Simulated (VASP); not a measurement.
## Potential calculation of GaN

- system: GaN (Imm2, 4 atoms in the cell)
- method: Kohn-Sham DFT of a periodic cell, LDA, VASP PAW LDA potentials, recommended, no spin polarisation (VASP 6.6.1)

The structure was built on a prototype by a generator; it need not be a known phase.

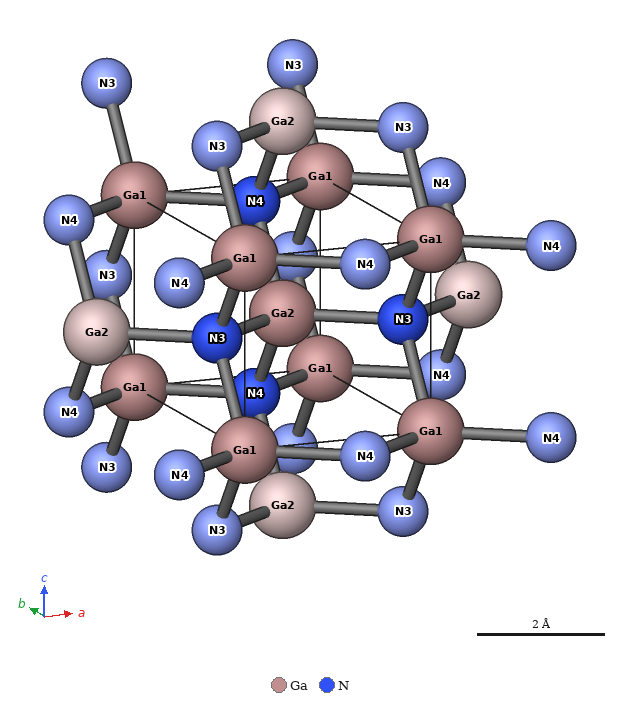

The structure as given in the input (ball-and-stick view of the cell of the calculation, seen slightly off an axis; neighbours outside the cell are drawn fainter; atoms are numbered from 1 in the order of the input). An atom can appear more than once, as a periodic image. Near neighbours in the periodic cell (some may lie outside the picture): Ga has 4 N at 1.94 to 1.95 Å; N has 4 Ga at 1.94 to 1.95 Å.

INCAR
```
PREC = Accurate
ENCUT = 520
EDIFF = 1E-6
ISMEAR = 0
SIGMA = 0.02
LREAL = F
LASPH = T
NELM = 80
ALGO = Fast
ISIF = 2
LWAVE = F
LCHARG = T
GGA = CA
LVHAR = T
```

KPOINTS
```
Automatic mesh
0
Gamma
  8 5 8
```

POSCAR
```
GaN                                     
1.0
    3.1958207093      0.0000000000      0.0000000000
    0.0000000000      4.5195729900      0.0000000000
    0.0000000000      0.0000000000      3.1344668112
  Ga              N             
     2     2
Direct
     0.0000000000000000    0.9986119203086704    0.0000000000000000
     0.5000000000000000    0.4986119203086704    0.5000000000000000
     0.0000000000000000    0.2513880796913296    0.5000000000000000
     0.5000000000000000    0.7513880796913296    0.0000000000000000
```

Machine: 1 thread of Intel Xeon (Sapphire Rapids), 192 GiB of memory available, shared host.

Run as:
```bash
cat potpaw_LDA.64/Ga_d/POTCAR potpaw_LDA.64/N/POTCAR > POTCAR
mpirun -np 1 vasp_std > vasp.out
```

OSZICAR
```
N       E                     dE             d eps       ncg     rms          rms(c)
DAV:   1     0.260843068180E+03    0.26084E+03   -0.18823E+04  3550   0.300E+03
DAV:   2     0.136836570597E+01   -0.25947E+03   -0.25124E+03  3660   0.513E+02
DAV:   3    -0.307149374749E+02   -0.32083E+02   -0.31628E+02  3816   0.149E+02
DAV:   4    -0.319132897382E+02   -0.11984E+01   -0.11950E+01  4410   0.299E+01
DAV:   5    -0.319348475316E+02   -0.21558E-01   -0.21548E-01  3802   0.363E+00    0.106E+01
RMM:   6    -0.278201412529E+02    0.41147E+01   -0.12872E+01  4470   0.202E+01    0.319E+00
RMM:   7    -0.279113377017E+02   -0.91196E-01   -0.22129E+00  4740   0.880E+00    0.238E+00
RMM:   8    -0.278700486045E+02    0.41289E-01   -0.25687E-01  4586   0.356E+00    0.443E-01
RMM:   9    -0.278684949796E+02    0.15536E-02   -0.75335E-02  5373   0.156E+00    0.278E-01
RMM:  10    -0.278695016594E+02   -0.10067E-02   -0.20098E-02  5023   0.697E-01    0.155E-01
RMM:  11    -0.278700596480E+02   -0.55799E-03   -0.35806E-03  4927   0.371E-01    0.154E-01
RMM:  12    -0.278715200400E+02   -0.14604E-02   -0.23573E-03  4344   0.287E-01    0.222E-01
RMM:  13    -0.278701017965E+02    0.14182E-02   -0.36339E-03  4772   0.324E-01    0.430E-02
RMM:  14    -0.278701511385E+02   -0.49342E-04   -0.74069E-04  4803   0.135E-01    0.189E-02
RMM:  15    -0.278701605505E+02   -0.94120E-05   -0.10218E-04  4334   0.610E-02    0.125E-02
RMM:  16    -0.278701630036E+02   -0.24531E-05   -0.20706E-05  4003   0.310E-02    0.686E-03
RMM:  17    -0.278701634838E+02   -0.48022E-06   -0.23932E-05  3921   0.300E-02    0.402E-03
RMM:  18    -0.278701631559E+02    0.32796E-06   -0.32577E-06  3399   0.139E-02
   1 F= -.27870163E+02 E0= -.27870163E+02  d E =-.197804E-16
```

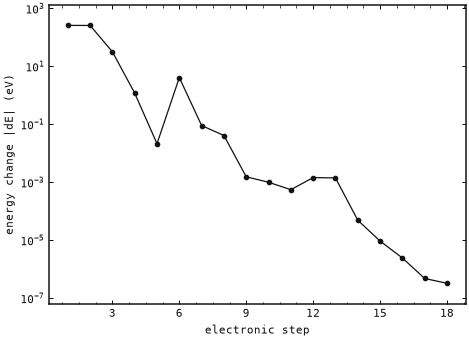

Convergence of the self-consistent field: energy change |dE| against the electronic step. It takes 18 electronic steps. The density is held fixed in the first few steps, and dE rises again when its update begins.

Parts of OUTCAR
```
PREC = Accurate
   ENCUT = 520
   EDIFF = 1E-6
   ISMEAR = 0
   LREAL = F
   LASPH = T
   NELM = 80
   ISIF = 2
   GGA = CA

 ion  position               nearest neighbor table
   1  0.000  0.999  0.000-   3 1.94   3 1.94   4 1.95   4 1.95
   2  0.500  0.499  0.500-   4 1.94   4 1.94   3 1.95   3 1.95
   3  0.000  0.251  0.500-   1 1.94   1 1.94   2 1.95   2 1.95
   4  0.500  0.751  0.000-   2 1.94   2 1.94   1 1.95   1 1.95

  LATTYP: Found a simple orthorhombic cell.
 ALAT       =     3.1344668112
 B/A-ratio  =     1.0195739505
 C/A-ratio  =     1.4418953086

  Lattice vectors:

 A1 = (   0.0000000000,   0.0000000000,   3.1344668112)
 A2 = (   3.1958207093,   0.0000000000,   0.0000000000)
 A3 = (   0.0000000000,   4.5195729900,   0.0000000000)

Analysis of symmetry for initial positions (statically):
=====================================================================
 Subroutine PRICEL returns following result:

  LATTYP: Found a body centered orthorhombic cell.
 ALAT       =     3.1344668112
 B/A-ratio  =     1.0195739505
 C/A-ratio  =     1.4418953086

  Lattice vectors:

 A1 = (  -1.5979103546,  -2.2597864950,  -1.5672334056)
 A2 = (   1.5979103546,  -2.2597864950,   1.5672334056)
 A3 = (  -1.5979103546,   2.2597864950,   1.5672334056)

   2 primitive cells build up your supercell.

 Routine SETGRP: Setting up the symmetry group for a
 simple orthorhombic supercell.

 Subroutine GETGRP returns: Found  4 space group operations
 (whereof  4 operations were pure point group operations)
 out of a pool of  8 trial point group operations.

The static configuration has the point symmetry C_2v.

Analysis of symmetry for dynamics (positions and initial velocities):
=====================================================================
 Subroutine PRICEL returns following result:

  LATTYP: Found a body centered orthorhombic cell.
 ALAT       =     3.1344668112
 B/A-ratio  =     1.0195739505
 C/A-ratio  =     1.4418953086

  Lattice vectors:

 A1 = (  -1.5979103546,  -2.2597864950,  -1.5672334056)
 A2 = (   1.5979103546,  -2.2597864950,   1.5672334056)
 A3 = (  -1.5979103546,   2.2597864950,   1.5672334056)

   2 primitive cells build up your supercell.

 Routine SETGRP: Setting up the symmetry group for a
 simple orthorhombic supercell.

 Subroutine GETGRP returns: Found  4 space group operations
 (whereof  4 operations were pure point group operations)
 out of a pool of  8 trial point group operations.

The dynamic configuration has the point symmetry C_2v.

 Subroutine INISYM returns: Found  4 space group operations
 (whereof  4 operations are pure point group operations),
 and found     2 'primitive' translations

----------------------------------------------------------------------------------------

                                     Primitive cell

  volume of cell :      22.6367

  direct lattice vectors                    reciprocal lattice vectors
    -1.597910355 -2.259786495 -1.567233406    -0.312908668 -0.221259841  0.000000000
     1.597910355 -2.259786495  1.567233406     0.000000000 -0.221259841  0.319033526
    -1.597910355  2.259786495  1.567233406    -0.312908668  0.000000000  0.319033526

  length of vectors
     3.180593192  3.180593192  3.180593192     0.383233286  0.388250316  0.446871598

  position of ions in fractional coordinates (direct lattice)
     0.001388080  0.001388080  0.000000000
     0.748611920  0.248611920  0.500000000

  ion indices of the primitive-cell ions
   primitive index   ion index
                 1           1
                 2           4

----------------------------------------------------------------------------------------

 KPOINTS: Automatic mesh

Automatic generation of k-mesh.
 Grid dimensions read from file:
 generate k-points for:    8    5    8

 Generating k-lattice:

  Cartesian coordinates                     Fractional coordinates (reciprocal lattice)
     0.039113583  0.000000000  0.000000000     0.125000000  0.000000000  0.000000000
     0.000000000  0.044251968  0.000000000     0.000000000  0.200000000  0.000000000
     0.000000000  0.000000000  0.039879191     0.000000000  0.000000000  0.125000000

  Length of vectors
     0.039113583  0.044251968  0.039879191

  Shift w.r.t. Gamma in fractional coordinates (k-lattice)
     0.000000000  0.000000000  0.000000000

 Subroutine IBZKPT returns following result:
 ===========================================

 Found     75 irreducible k-points:

 Following reciprocal coordinates:
            Coordinates               Weight
  0.000000  0.000000  0.000000      1.000000
  0.125000  0.000000  0.000000      2.000000
  0.250000  0.000000  0.000000      2.000000
  0.375000  0.000000  0.000000      2.000000
  0.500000  0.000000  0.000000      1.000000
  0.000000  0.200000  0.000000      2.000000
  0.125000  0.200000  0.000000      4.000000
  0.250000  0.200000  0.000000      4.000000
  0.375000  0.200000  0.000000      4.000000
  0.500000  0.200000  0.000000      2.000000
  0.000000  0.400000  0.000000      2.000000
  0.125000  0.400000  0.000000      4.000000
  0.250000  0.400000  0.000000      4.000000
  0.375000  0.400000  0.000000      4.000000
  0.500000  0.400000  0.000000      2.000000
  0.000000  0.000000  0.125000      2.000000
  0.125000  0.000000  0.125000      4.000000
  0.250000  0.000000  0.125000      4.000000
  0.375000  0.000000  0.125000      4.000000
  0.500000  0.000000  0.125000      2.000000
  0.000000  0.200000  0.125000      4.000000
  0.125000  0.200000  0.125000      8.000000
  0.250000  0.200000  0.125000      8.000000
  0.375000  0.200000  0.125000      8.000000
 [... further k-points ...]
   k-points           NKPTS =     75   k-points in BZ     NKDIM =     75   number of bands    NBANDS=     22
   number of dos      NEDOS =    301   number of ions     NIONS =      4
   total plane-waves  NPLWV =  20736
   dimension x,y,z NGX =    24 NGY =   36 NGZ =   24
   dimension x,y,z NGXF=    48 NGYF=   72 NGZF=   48
   ions per type =               2   2
   NGX,Y,Z   is equivalent  to a cutoff of  12.48, 13.24, 12.73 a.u.
   NGXF,Y,Z  is equivalent  to a cutoff of  24.97, 26.48, 25.46 a.u.
 SYSTEM =  unknown system
   PREC   = accura    normal or accurate (medium, high low for compatibility)
   ISTART =      0    job   : 0-new  1-cont  2-samecut
   ICHARG =      2    charge: 1-file 2-atom 10-const
   ISPIN  =      1    spin polarized calculation?
   LNONCOLLINEAR =      F non collinear calculations
   LSORBIT =      F    spin-orbit coupling
   LASPH  =      T    aspherical Exc in radial PAW
   ENCUT  =  520.0 eV  38.22 Ry    6.18 a.u.   5.94  8.40  5.83*2*pi/ulx,y,z
   NELM   =     80;   NELMIN=  2; NELMDL= -5     # of ELM steps
   EDIFF  = 0.1E-05   stopping-criterion for ELM
   LREAL  =      F    real-space projection
   EDIFFG = 0.1E-04   stopping-criterion for IOM
   NSW    =      0    number of steps for IOM
   IBRION =     -1    ionic relax: 0-MD 1-quasi-New 2-CG
   NFREE  =      0    steps in history (QN), initial steepest desc. (CG)
   ISIF   =      2    stress and relaxation
   ISYM   =      2    0-nonsym 1-usesym 2-fastsym
   POTIM  = 0.5000    time-step for ionic-motion
   TEBEG  =    0.0;   TEEND  =   0.0 temperature during run
   PSTRESS=    0.0 pullay stress
   NELECT =      36.0000    total number of electrons
   NUPDOWN=      -1.0000    fix difference up-down
   EMIN   =  10.00;   EMAX   =-10.00  energy-range for DOS
   EFERMI =   0.00;   METHOD = LEGACY
   ISMEAR =     0;   SIGMA  =   0.02  broadening in eV -4-tet -1-fermi 0-gaus
   EFERMI_NEDOS =   21; number of points for ismear=-14 and -15
   IALGO  =     68    algorithm
   IMIX   =      4    mixing-type and parameters
     AMIX     =   0.40;   BMIX     =  1.00
     AMIX_MAG =   1.60;   BMIX_MAG =  1.00
  volume/ion in A,a.u.               =      11.32        76.38
  Fermi-wavevector in a.u.,A,eV,Ry     =   1.516682  2.866113 31.297808  2.300324
  Thomas-Fermi vector in A             =   2.626039
   LORBIT       =      0    0 simple, 1 ext, 2 COOP (PROOUT), +10 PAW based schemes
   GGA     = CA    functional components
   LHFCALC =     F    Hartree Fock is set to
   AEXX    =    0.0000 exact exchange contribution
   IVDW    =     0    specifies the selected vdW correction
   LEPSILON=     F    determine dielectric tensor
   LRPA    =     F    only Hartree local field effects (RPA)
 non-spin polarized calculation
 RMM-DIIS sequential band-by-band and
 Gauss-broadening in eV      SIGMA  =   0.02
  energy-cutoff  :      520.00
  volume of cell :       45.27
 maximum number of plane-waves:      1248
 NGX is ok and might be reduce to    24
   NGX = 11   NGY = 17   NGZ = 11

 number of electron      35.9999991 magnetization

 Free energy of the ion-electron system (eV)
  ---------------------------------------------------
  ext. energy  EPLUGINS =         0.00000000
  ---------------------------------------------------
  free energy    TOTEN  =       -27.87016316 eV

  energy without entropy =      -27.87016316  energy(sigma->0) =      -27.87016316

 E-fermi :   5.3426     XC(G=0): -12.1775     alpha+bet :-13.4325

 val. band max:        5.2364151716   @ k =   0.0000   0.0000   0.0000
 cond. band min:       6.9649102638   @ k =   0.0000   0.0000   0.0000
 fundamental gap:      1.7284950922
 Fermi energy:         5.3426397063

 k-point     1 :       0.0000    0.0000    0.0000
  band No.  band energies     occupation
      1     -10.7446      2.00000
      2      -9.6978      2.00000
      3      -8.4190      2.00000
      4      -8.4112      2.00000
      5      -8.4046      2.00000
      6      -8.3259      2.00000
      7      -8.1031      2.00000
      8      -8.0908      2.00000
      9      -8.0832      2.00000
     10      -8.0821      2.00000
     11      -8.0056      2.00000
     12      -6.2581      2.00000
     13      -1.1683      2.00000
     14       2.2951      2.00000
     15       2.5741      2.00000
     16       5.1054      2.00000
     17       5.1206      2.00000
     18       5.2364      2.00000
     19       6.9649      0.00000
     20       8.4280      0.00000
     21      11.8302      0.00000
     22      15.1417      0.00000

 k-point     2 :       0.1250    0.0000    0.0000
  band No.  band energies     occupation
      1     -10.6280      2.00000
      2      -9.6974      2.00000
      3      -8.4007      2.00000
      4      -8.3927      2.00000
      5      -8.3726      2.00000
      6      -8.3113      2.00000
      7      -8.1175      2.00000
      8      -8.1153      2.00000
      9      -8.0871      2.00000
     10      -8.0797      2.00000
     11      -8.0165      2.00000
     12      -6.1788      2.00000
     13      -1.0744      2.00000
     14       1.6418      2.00000
     15       2.7121      2.00000
     16       4.0477      2.00000
     17       4.8394      2.00000
     18       5.1905      2.00000
     19       7.8635      0.00000
     20       9.0845      0.00000
     21      12.2271      0.00000
     22      14.6293      0.00000

 k-point     3 :       0.2500    0.0000    0.0000
  band No.  band energies     occupation
      1     -10.3357      2.00000
      2      -9.7054      2.00000
      3      -8.3633      2.00000
      4      -8.3597      2.00000
      5      -8.2948      2.00000
      6      -8.2173      2.00000
      7      -8.1503      2.00000
      8      -8.1423      2.00000
      9      -8.0978      2.00000
     10      -8.0503      2.00000
     11      -8.0429      2.00000
     12      -6.0938      2.00000
     13      -0.9025      2.00000
     14       0.7260      2.00000
     15       2.4099      2.00000
     16       3.0962      2.00000
     17       4.0349      2.00000
     18       5.0299      2.00000
     19       9.1637      0.00000
     20      10.2406      0.00000
     21      12.9224      0.00000
     22      13.9510      0.00000

 k-point     4 :       0.3750    0.0000    0.0000
  band No.  band energies     occupation
      1     -10.0269      2.00000
      2      -9.7412      2.00000
      3      -8.3326      2.00000
      4      -8.3121      2.00000
      5      -8.3054      2.00000
      6      -8.2010      2.00000
      7      -8.1174      2.00000
      8      -8.1035      2.00000
      9      -8.1023      2.00000
     10      -8.0727      2.00000
     11      -7.7156      2.00000
     12      -6.3473      2.00000
     13      -0.8266      2.00000
     14       0.8350      2.00000
     15       0.8864      2.00000
     16       2.8943      2.00000
     17       3.6413      2.00000
     18       4.7094      2.00000
     19      10.4563      0.00000
     20      11.4248      0.00000
     21      12.7353      0.00000
     22      13.6173      0.00000

 k-point     5 :       0.5000    0.0000    0.0000
  band No.  band energies     occupation
      1      -9.8323      2.00000
      2      -9.8323      2.00000
      3      -8.3172      2.00000
      4      -8.3172      2.00000
      5      -8.2572      2.00000
      6      -8.2572      2.00000
      7      -8.0953      2.00000
      8      -8.0953      2.00000
      9      -8.0946      2.00000
     10      -8.0946      2.00000
     11      -7.0165      2.00000
     12      -7.0165      2.00000
     13      -0.2718      2.00000
     14      -0.2718      2.00000
     15       1.7239      2.00000
     16       1.7239      2.00000
     17       4.2219      2.00000
     18       4.2219      2.00000
     19      11.7040      0.00000
     20      11.7041      0.00000
     21      12.7312      0.00000
     22      12.7332      0.00000

 [... the levels of 18 k-points are left out ...]

 k-point    24 :       0.3750    0.2000    0.1250
  band No.  band energies     occupation
      1      -9.9438      2.00000
      2      -9.7492      2.00000
      3      -8.3209      2.00000
      4      -8.3025      2.00000
      5      -8.2922      2.00000
      6      -8.2318      2.00000
      7      -8.1382      2.00000
      8      -8.1081      2.00000
      9      -8.0534      2.00000
     10      -8.0407      2.00000
     11      -7.5098      2.00000
     12      -6.3476      2.00000
     13      -1.3034      2.00000
     14       0.0780      2.00000
     15       1.8018      2.00000
     16       3.2650      2.00000
     17       3.5847      2.00000
     18       3.9979      2.00000
     19      10.3277      0.00000
     20      11.9303      0.00000
     21      12.1957      0.00000
     22      13.1449      0.00000

 [... further k-points ...]

------------------------ aborting loop because EDIFF is reached ----------------------------------------

  FORCE on cell =-STRESS in cart. coord.  units (eV):
  Direction    XX          YY          ZZ          XY          YZ          ZX
  --------------------------------------------------------------------------------------
  -------------------------------------------------------------------------------------
  Total       -1.7329312     -1.2411901      0.0056145      0.0000000      0.0000000      0.0000000
  in kB      -61.3265325    -43.9243547      0.1986893      0.0000000      0.0000000      0.0000000
  external PRESSURE =     -35.0173993 kB  Pullay stress =       0.0000000 kB

 VOLUME and BASIS-vectors are now :
 -----------------------------------------------------------------------------
  energy-cutoff  :      520.00
  volume of cell :       45.27
      direct lattice vectors                 reciprocal lattice vectors
     3.195820709  0.000000000  0.000000000     0.312908668  0.000000000  0.000000000
     0.000000000  4.519572990  0.000000000     0.000000000  0.221259841  0.000000000
     0.000000000  0.000000000  3.134466811     0.000000000  0.000000000  0.319033526

 POSITION                                       TOTAL-FORCE (eV/Angst)
 -----------------------------------------------------------------------------------
      0.00000      4.51330      0.00000         0.000000     -0.000800     -0.000000
      1.59791      2.25351      1.56723         0.000000     -0.000800     -0.000000
      0.00000      1.13617      1.56723        -0.000000      0.000800      0.000000
      1.59791      3.39595      0.00000        -0.000000      0.000800      0.000000
 -----------------------------------------------------------------------------------
    total drift:                                0.000000      0.000104      0.000001

  FREE ENERGIE OF THE ION-ELECTRON SYSTEM (eV)
  ---------------------------------------------------
  free  energy   TOTEN  =       -27.8701631559 eV

  energy  without entropy=      -27.8701631559  energy(sigma->0) =      -27.87016316
```

CONTCAR
```
GaN
   1.00000000000000
     3.1958207093000000    0.0000000000000000    0.0000000000000000
     0.0000000000000000    4.5195729900000003    0.0000000000000000
     0.0000000000000000    0.0000000000000000    3.1344668111999998
  Ga              N
     2     2
Direct
     0.0000000000000000    0.9986119203086687    0.0000000000000000
     0.5000000000000000    0.4986119203086687    0.5000000000000000
     0.0000000000000000    0.2513880796913313    0.5000000000000000
     0.5000000000000000    0.7513880796913313    0.0000000000000000

  0.00000000E+00  0.00000000E+00  0.00000000E+00
  0.00000000E+00  0.00000000E+00  0.00000000E+00
  0.00000000E+00  0.00000000E+00  0.00000000E+00
  0.00000000E+00  0.00000000E+00  0.00000000E+00
```

Summary

```json
{"quantity": "outcome", "value": "converged"}
{"quantity": "space group (tolerance 0.01 Å)", "value": "Imm2 (44)"}
{"quantity": "electrons treated", "value": "36"}
{"quantity": "free energy", "value": "−27.8702 eV"}
{"quantity": "gap on the k-point mesh", "value": "1.73 eV"}
{"quantity": "pressure", "value": "−3.50 GPa"}
{"quantity": "largest force (length of the vector)", "value": "0.001 eV/Å"}
{"quantity": "wall time", "value": "50 s"}
{"quantity": "peak memory", "value": "0.18 GiB"}
```
